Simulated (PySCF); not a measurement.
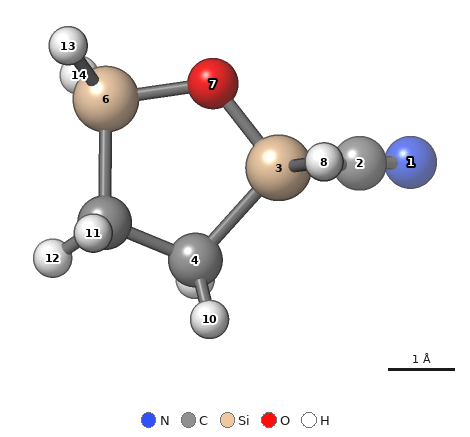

Fig. 1: The structure as given in the input (ball-and-stick view, seen at a tilt; atoms are numbered from 1 in the order of the input). Bond lengths as drawn: C–C 1.54 Å, C–H 1.09 Å, C–N 1.14 Å, C–Si 1.87 to 1.91 Å, H–Si 1.46 Å and O–Si 1.63 to 1.65 Å.

**Spin–spin coupling calculation of C3H7NOSi2**

- system: C3H7NOSi2
- method: B3LYP/def2-SVPD indirect spin-spin coupling, non-relativistic, IEF-PCM benzene (PySCF 2.14.0)

The geometry comes from this level: GFN2-xTB. It belongs to a series of runs on one base structure; here: solvent benzene; B3LYP/def2-SVPD; aux def2-universal-jkfit. Figures and captions count atoms from 1; the log counts them from 0 in places.

**Input file**
```
{"job": {"kind": "j", "xc": "B3LYP", "basis": "def2-SVPD", "solvent": "benzene", "scf": {"aux": "def2-universal-jkfit"}}, "charge": 0, "multiplicity": 1}
N      3.281069     1.994241    -0.501460
C      2.471070     1.311628    -0.067302
Si     1.189953     0.151870     0.638515
C      0.365006    -0.888665    -0.730699
C     -1.143151    -0.918381    -0.425280
Si    -1.592519     0.694563     0.498128
O     -0.098630     1.041680     1.098650
H      1.723897    -0.533733     1.808881
H      0.526988    -0.405296    -1.697459
H      0.762979    -1.899191    -0.822211
H     -1.355937    -1.769192     0.226190
H     -1.716806    -1.081989    -1.337377
H     -2.446218     0.500004     1.661652
H     -1.968378     1.801989    -0.372394
```

The first line tells a small driver script what to run in PySCF; the rest is the geometry in Å.

Machine: 1 CPU thread, shared host.

Launch command:
```bash
OMP_NUM_THREADS=1 python <driver script> task.json out
```

**The program's output**
```
final grid: 117280 points
cycle   1  E = -827.0958575948  dE =  8.021e-01  |g| = 8.905e-01  |ddm| = 5.304e+00
cycle   2  E = -826.6936070849  dE =  4.023e-01  |g| = 1.651e+00  |ddm| = 3.044e+00
cycle   3  E = -827.2505248648  dE = -5.569e-01  |g| = 1.921e-01  |ddm| = 1.911e+00
cycle   4  E = -827.2565557837  dE = -6.031e-03  |g| = 1.097e-01  |ddm| = 2.950e-01
cycle   5  E = -827.2588706027  dE = -2.315e-03  |g| = 4.470e-02  |ddm| = 1.530e-01
cycle   6  E = -827.2593181807  dE = -4.476e-04  |g| = 7.957e-03  |ddm| = 5.177e-02
cycle   7  E = -827.2593342934  dE = -1.611e-05  |g| = 1.479e-03  |ddm| = 1.407e-02
cycle   8  E = -827.2593348796  dE = -5.862e-07  |g| = 1.884e-04  |ddm| = 2.572e-03
cycle   9  E = -827.2593348895  dE = -9.927e-09  |g| = 4.868e-05  |ddm| = 5.260e-04
cycle  10  E = -827.2593348901  dE = -5.762e-10  |g| = 1.601e-05  |ddm| = 1.104e-04
converged SCF energy = -827.2593348901

Indirect spin-spin couplings (Hz)
  i      j    bonds     total        FC       PSO       DSO        SD
  0 N    1 C    1    -55.618   -52.244     1.787     0.006    -5.167
  0 N    2 Si   2     -1.516    -2.338     0.499    -0.029     0.353
  0 N    3 C    3     -1.070    -1.100    -0.007     0.019     0.017
  0 N    4 C    4     -0.155    -0.174    -0.016     0.024     0.011
  0 N    6 O    3      0.736     0.805    -0.020    -0.012    -0.038
  0 N    7 H    3     -1.798    -1.737    -0.200     0.141    -0.002
  1 C    2 Si   1    -86.783   -87.393     1.340    -0.154    -0.575
  1 C    3 C    2     10.600    10.640    -0.068     0.028         -
  1 C    4 C    3      2.173     2.197     0.011    -0.035         -
  1 C    5 Si   3     -2.873    -2.873    -0.031     0.028     0.003
  1 C    6 O    2    -10.510   -10.586     0.097    -0.021         -
  1 C    7 H    2     23.809    23.962    -0.090    -0.063         -
  1 C    8 H    3      2.197     2.050    -0.134     0.282         -
  1 C    9 H    3      0.532     0.587     0.035    -0.090         -
  1 C   10 H    4     -0.232    -0.107     0.120    -0.245         -
  1 C   11 H    4      0.545     0.612     0.107    -0.173         -
  1 C   12 H    4      0.465     0.623     0.103    -0.261         -
  1 C   13 H    4     -0.222    -0.217     0.001    -0.007         -
  2 Si   3 C    1    -75.500   -75.835     1.550    -0.129    -1.086
  2 Si   4 C    2     -0.828    -1.120     0.256    -0.026     0.062
  2 Si   5 Si   2      7.204     7.525    -0.345    -0.021     0.046
  2 Si   6 O    1    -13.788    -8.466    -5.827     0.078     0.427
  2 Si   7 H    1   -221.670  -222.346     1.284    -0.432    -0.177
  2 Si   8 H    2      8.044     8.000     0.148    -0.016    -0.087
  2 Si   9 H    2      3.109     3.250     0.053     0.033    -0.226
  2 Si  10 H    3     -0.007    -0.135     0.049     0.030     0.049
  2 Si  11 H    3    -13.067   -13.113    -0.220     0.256     0.010
  2 Si  12 H    3     -4.704    -4.863    -0.088     0.268    -0.022
  2 Si  13 H    3     -1.110    -1.297    -0.049     0.227     0.009
  3 C    4 C    1     69.409    69.358    -0.189     0.240         -
  3 C    5 Si   2      1.386     1.083     0.241    -0.018     0.079
  3 C    6 O    2     -3.403    -3.682     0.288    -0.010         -
  3 C    7 H    2     13.418    13.744    -0.081    -0.244         -
  3 C    8 H    1    162.942   160.848     1.128     0.967         -
  3 C    9 H    1    171.289   169.297     1.079     0.913         -
  3 C   10 H    2     -6.220    -6.388     0.176    -0.009         -
  3 C   11 H    2     -5.420    -5.603     0.250    -0.067         -
  3 C   12 H    3      2.286     2.515     0.130    -0.359         -
  3 C   13 H    3     -0.520    -0.444     0.065    -0.141         -
  4 C    5 Si   1    -60.287   -60.306     1.337    -0.114    -1.204
  4 C    6 O    2     -2.216    -2.488     0.283    -0.011         -
  4 C    7 H    3     -0.614    -0.507     0.074    -0.181         -
  4 C    8 H    2     -6.349    -6.534     0.191    -0.007         -
  4 C    9 H    2     -5.479    -5.654     0.249    -0.074         -
  4 C   10 H    1    160.918   158.748     1.229     0.941         -
  4 C   11 H    1    171.345   169.316     1.132     0.898         -
  4 C   12 H    2     11.157    11.452    -0.086    -0.209         -
  4 C   13 H    2     11.747    12.032    -0.081    -0.205         -
  5 Si   6 O    1    -18.621   -14.624    -4.572     0.072     0.503
  5 Si   7 H    3     -1.601    -1.791    -0.065     0.260    -0.005
  5 Si   8 H    3     -0.078    -0.219     0.026     0.053     0.062
  5 Si   9 H    3    -10.694   -10.737    -0.234     0.272     0.006
  5 Si  10 H    2      6.888     6.750     0.210     0.024    -0.097
  5 Si  11 H    2      3.272     3.403     0.030     0.070    -0.231
  5 Si  12 H    1   -189.103  -189.803     1.165    -0.356    -0.109
  5 Si  13 H    1   -185.595  -186.336     1.204    -0.362    -0.102
  6 O    7 H    2    -12.993   -13.136     0.052     0.091         -
  6 O    8 H    3      0.119     0.081    -0.040     0.079         -
  6 O    9 H    3     -1.656    -1.825    -0.054     0.224         -
  6 O   10 H    3      0.134     0.105    -0.049     0.079         -
  6 O   11 H    3     -1.388    -1.559    -0.051     0.222         -
  6 O   12 H    2    -12.633   -12.709     0.014     0.062         -
  6 O   13 H    2    -10.844   -10.916    -0.004     0.075         -
  7 H    8 H    3      3.080     4.383     0.851    -2.154         -
  7 H    9 H    3      0.439     0.564     0.046    -0.172         -
  7 H   11 H    4     -0.622     0.041     0.886    -1.549         -
  7 H   12 H    4     -0.448    -0.122     0.278    -0.604         -
  7 H   13 H    4     -0.750     0.346     0.700    -1.796         -
  8 H    9 H    2    -14.528   -14.655     1.889    -1.762         -
  8 H   10 H    3      9.862    10.372     1.821    -2.330         -
  8 H   11 H    3      7.400     6.956    -0.020     0.465         -
  8 H   12 H    4     -1.110    -0.124     0.779    -1.766         -
  9 H   10 H    3      7.345     6.904    -0.008     0.449         -
  9 H   11 H    3      0.963     1.033     0.798    -0.869         -
  9 H   13 H    4     -0.600     0.020     0.895    -1.514         -
 10 H   11 H    2    -14.305   -14.425     1.955    -1.834         -
 10 H   12 H    3      2.572     2.444    -0.151     0.279         -
 10 H   13 H    3      3.507     4.799     0.891    -2.182         -
 11 H   12 H    3     -0.616     0.166     0.606    -1.387         -
 11 H   13 H    3      0.992     1.049     0.048    -0.105         -
 12 H   13 H    2     19.408    21.287     0.507    -2.387         -
```

**Summary**

| quantity | value |
| --- | --- |
| outcome | converged |
| total energy | −827.259335 hartree |
| HOMO | −8.28 eV |
| LUMO | −1.06 eV |
| dipole moment | 5.27 D |
| wall time | 61 s |
| peak memory | 0.97 GiB |

Settings chosen away from the usual ones: solvent benzene; B3LYP/def2-SVPD; aux def2-universal-jkfit.

Hardware: one thread of Arm Neoverse V1. The machine was shared with other jobs.
